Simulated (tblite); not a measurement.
# C4H4ClGe (SMILES [Cl][GeH]1[C]=CC=[CH]1) at GFN1-xTB (ALPB acetonitrile, electronic temperature 100 K)

Aim: the vertical electron affinity of C4H4ClGe at GFN1-xTB (ALPB acetonitrile, electronic temperature 100 K), from 2 runs. 

The calculation is run with tblite 0.8.0.

4 further runs of the same task are left out: 1 that didn't finish, 3 set aside as unsound or not needed.

**1. Starting point**

C4H4ClGe has 10 atoms, charge 0, and is taken as a doublet. As SMILES, `[Cl][GeH]1[C]=CC=[CH]1`. The shape comes from GFN2-xTB, which is rough for such elements, and wasn't checked as a minimum.

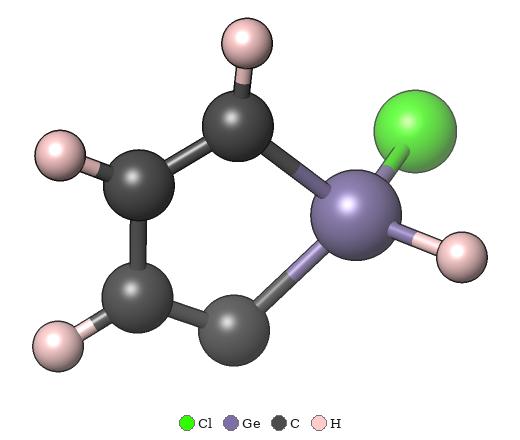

Viewed from a chosen angle; chlorine green, germanium purple, carbon dark grey, hydrogen pink.

**2. The response to a field at GFN1-xTB (ALPB acetonitrile, electronic temperature 100 K)**

Input file input.xyz:

```xyz
10

Cl    -1.578860     0.467660    -2.673320
Ge     0.096060     0.065900    -1.467060
C     -0.046710    -1.542590    -0.342570
C     -0.042910    -1.210850     0.934040
C      0.031900     0.226740     1.254080
C      0.120770     1.088490     0.237210
H      1.323800     0.139850    -2.362710
H     -0.097680    -1.914090     1.751990
H      0.014750     0.523690     2.293780
H      0.178890     2.155200     0.374550
```

Input file job.py:

```python
import json
import numpy as np
from tblite.interface import Calculator
from tblite.library import ffi
from tblite.interface import symbols_to_numbers

symbols = list(map(str, np.loadtxt("input.xyz", skiprows=2, usecols=0, dtype=str, ndmin=1)))
numbers = np.array(symbols_to_numbers(symbols))
positions = np.loadtxt("input.xyz", skiprows=2, usecols=(1, 2, 3), ndmin=2) / 0.529177210903

def dipole(field):
    tb = Calculator("GFN1-xTB", numbers, positions, charge=0, uhf=1)
    tb.set("verbosity", 0)
    tb.set("accuracy", 0.01)
    tb.set("temperature", 100 * 3.166811563e-6)  # kelvin to hartree
    tb.add("alpb-solvation", "acetonitrile")
    tb.add("electric-field", ffi.new("double[3]", list(field)))
    return tb.singlepoint()

F = 0.002  # field step, atomic units
res = dipole([0.0, 0.0, 0.0])
alpha = np.array([(dipole(F * v).get('dipole') - dipole(-F * v).get('dipole')) / (2 * F) for v in np.eye(3)])
print(f"E = {res.get('energy'):.8f} Eh")
print("polarizability tensor (bohr^3)")
for row in alpha:
    print("".join(f"{v:12.4f}" for v in row))
w = np.linalg.eigvalsh((alpha + alpha.T) / 2)
print("principal values", np.round(w, 3), " isotropic %.3f" % w.mean())
out = {k: np.asarray(res.get(k)).tolist() for k in ("energy", "gradient", "charges", "dipole", "orbital-energies", "orbital-occupations")}
out.update(symbols=symbols, positions=(positions * 0.529177210903).tolist(), alpha=alpha.tolist())
json.dump(out, open("results.json", "w"))
```

On the command line:

```
$ python job.py
```

Standard output:

```text
E = -16.42953980 Eh
polarizability tensor (bohr^3)
     66.7497     -1.8741     11.2653
     -1.8749     89.3536    -11.0490
     11.2694    -11.0609    115.1570
principal values [ 64.242  85.471 121.547]  isotropic 90.420
```

Wall time 0.16 s (1 thread of AMD EPYC 9R45 (Zen 5), shared host).

**3. The singlet anion at the same level**

Input file start.xyz:

```xyz
10

Cl    -1.578860     0.467660    -2.673320
Ge     0.096060     0.065900    -1.467060
C     -0.046710    -1.542590    -0.342570
C     -0.042910    -1.210850     0.934040
C      0.031900     0.226740     1.254080
C      0.120770     1.088490     0.237210
H      1.323800     0.139850    -2.362710
H     -0.097680    -1.914090     1.751990
H      0.014750     0.523690     2.293780
H      0.178890     2.155200     0.374550
```

Input file script.py:

```python
"""GFN1-xTB finite-field polarizability"""
import json
import numpy as np
from tblite.interface import Calculator
from tblite.library import ffi
from tblite.interface import symbols_to_numbers

symbols = list(map(str, np.loadtxt("start.xyz", skiprows=2, usecols=0, dtype=str, ndmin=1)))
numbers = np.array(symbols_to_numbers(symbols))
positions = np.loadtxt("start.xyz", skiprows=2, usecols=(1, 2, 3), ndmin=2) / 0.5291772

def dipole(field):
    tb = Calculator("GFN1-xTB", numbers, positions, charge=-1, uhf=0)
    tb.set("verbosity", 0)
    tb.set("accuracy", 0.01)
    tb.set("temperature", 100 * 3.166811563e-6)  # kB T in hartree
    tb.add("alpb-solvation", "acetonitrile")
    tb.add("electric-field", ffi.new("double[3]", list(field)))
    return tb.singlepoint()

F = 0.002  # field step, atomic units
sp = dipole([0.0, 0.0, 0.0])
alpha = np.array([(dipole(F * v).get('dipole') - dipole(-F * v).get('dipole')) / (2 * F) for v in np.eye(3)])
print(f"E = {sp.get('energy'):.8f} Eh")
print("polarizability tensor (bohr^3)")
for row in alpha:
    print("".join(f"{v:12.4f}" for v in row))
w = np.linalg.eigvalsh((alpha + alpha.T) / 2)
print("principal values", np.round(w, 3), " isotropic %.3f" % w.mean())
out = {k: np.asarray(sp.get(k)).tolist() for k in ("energy", "gradient", "charges", "dipole", "orbital-energies", "orbital-occupations")}
out.update(symbols=symbols, positions=(positions * 0.529177210903).tolist(), alpha=alpha.tolist())
json.dump(out, open("results.json", "w"))
```

On the command line:

```
$ python script.py
```

Standard output:

```text
E = -16.75718028 Eh
polarizability tensor (bohr^3)
     64.7848     -2.2216     10.2370
     -2.2207     79.3562     -9.6855
     10.2387     -9.6914    112.2569
principal values [ 62.668  76.736 116.994]  isotropic 85.466
```

Run time: 0.16 s. Hardware: 1 thread of AMD EPYC 9R45 (Zen 5), shared host.

**4. Outcome**

At GFN1-xTB (ALPB acetonitrile, electronic temperature 100 K):

| quantity | value |
| --- | --- |
| doublet C4H4ClGe: total energy | -16.42954 Eh |
| doublet C4H4ClGe: dipole moment | 2.89 D |
| doublet C4H4ClGe: HOMO energy (as the program lists it) | -10.14 eV |
| doublet C4H4ClGe: LUMO energy (as the program lists it) | -7.98 eV |
| doublet C4H4ClGe: largest force on an atom | 1.106 eV/Å |
| doublet C4H4ClGe: mean static polarisability | 90.4 bohr³ |
| singlet anion: total energy | -16.75718 Eh |
| singlet anion: HOMO energy | -7.69 eV |
| singlet anion: LUMO energy | -6.01 eV |
| singlet anion: HOMO–LUMO gap | 1.68 eV |
| singlet anion: largest force on an atom | 2.986 eV/Å |
| singlet anion: mean static polarisability | 85.5 bohr³ |
| vertical electron affinity (to the singlet anion) | 8.916 eV |

**Reading.** At fixed nuclei the extra electron is bound by 8.92 eV (860 kJ/mol). The largest force (doublet C4H4ClGe) is 1.11 eV/Å: the shape isn't a stationary point for this species at this level. A minimal valence basis can't be trusted even for the sign of an electron affinity. No empirical shift is applied, and without it xTB methods put this difference several eV too high. Mulliken charges (singlet anion) run from -0.47 on C3 to +0.13 on Ge2.
